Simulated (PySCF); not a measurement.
C$_{4}$H$_{12}$AsBO$_{2}$

The calculation's input:

```
{"job": {"kind": "nmr", "xc": "PBE0", "basis": "pcSseg-1"}, "charge": 0, "multiplicity": 1}
C     -0.934560    -1.868068     0.363180
C     -0.765642    -0.612900    -0.488739
C     -1.355538     0.611385     0.228566
C     -1.179185     1.872486    -0.565766
O     -2.045317     2.663468    -0.806986
O      0.616067    -0.397353    -0.701685
B      1.228246    -0.544139    -1.865784
As     2.376468     0.317031     1.433099
H     -0.377945    -1.751484     1.292000
H     -0.543877    -2.731974    -0.169022
H     -1.983409    -2.036828     0.589760
H     -1.271190    -0.748204    -1.456284
H     -0.809332     0.743791     1.168861
H     -2.412558     0.450662     0.443003
H     -0.139950     2.025762    -0.918132
H      2.382534    -0.344177    -1.857264
H      0.645446    -0.851756    -2.843924
H      1.194635     0.568051     2.325393
H      2.140763     1.636553     0.782785
H      3.229198     1.008373     2.464620
```

Command:

```sh
OMP_NUM_THREADS=1 python probes_run.py task.json out
```

Geometry: GFN2-xTB; at this geometry the atoms fall into two loosely joined parts.

All numbers below come from PBE0/pcSseg-1, SCF density, gas phase, non-relativistic (PySCF 2.14.0).

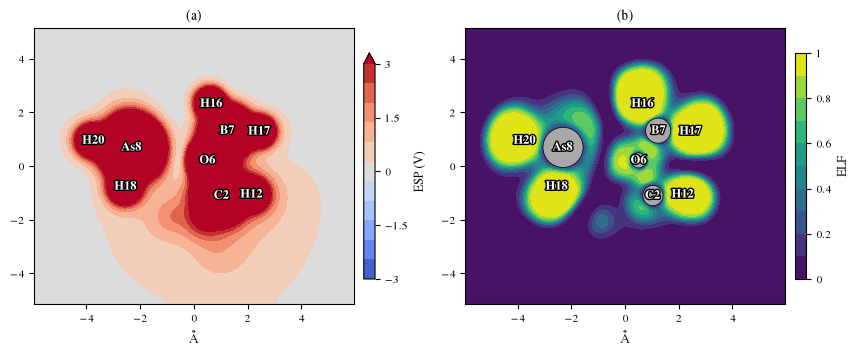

Figure 1. (a) electrostatic potential; (b) ELF on the plane of atoms C2, O6 and B7. Grey discs cover the atomic cores in the ELF map.

Read the bonding off the picture.

Atoms in the plane: C, O, B, As and H. B–O (1.32 Å): the ELF peaks at about 0.90 between the atoms; a polar covalent bond. C–H (1.10 Å): the ELF climbs to about 1 towards the hydrogen, as it does in any bond to H; a covalent bond by its length. B–H (1.17 Å): the ELF climbs to about 1 towards the hydrogen; an ordinary covalent bond to hydrogen. As–H (1.50 Å): the ELF climbs to about 1 towards the hydrogen. The potential has no marked negative region in this plane.

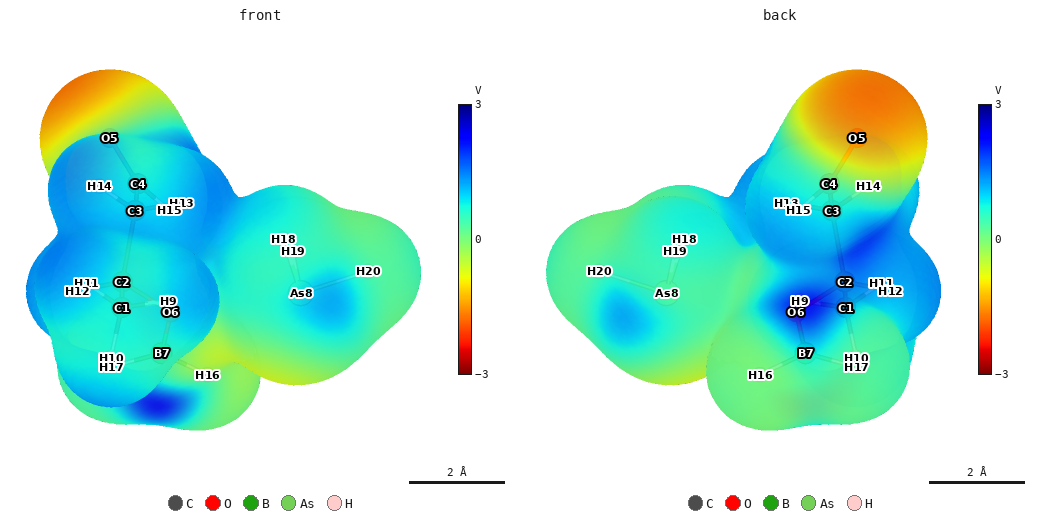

Figure 2. The electrostatic potential painted on the density surface at 0.004 e/bohr³, seen from the front and from behind; the colour scale runs from red (negative) to blue (positive).

Where is the surface potential most negative and most positive?

The most negative region (about −1.7 V, or −39 kcal/mol for a unit charge) lies over O5, the most positive (about +2.1 V, or +48 kcal/mol for a unit charge) over B7. O5 is the likeliest acceptor of a hydrogen bond.

How polar is the molecule by this calculation?

Its dipole moment is 2.56 D.

Timing: the PBE0/pcSseg-1 NMR shielding run behind this (20 atoms in its input) took 60 s of wall time on one thread of Arm Neoverse V2, with a peak memory of 1.1 GiB. The host was shared with other jobs, which can slow a run.
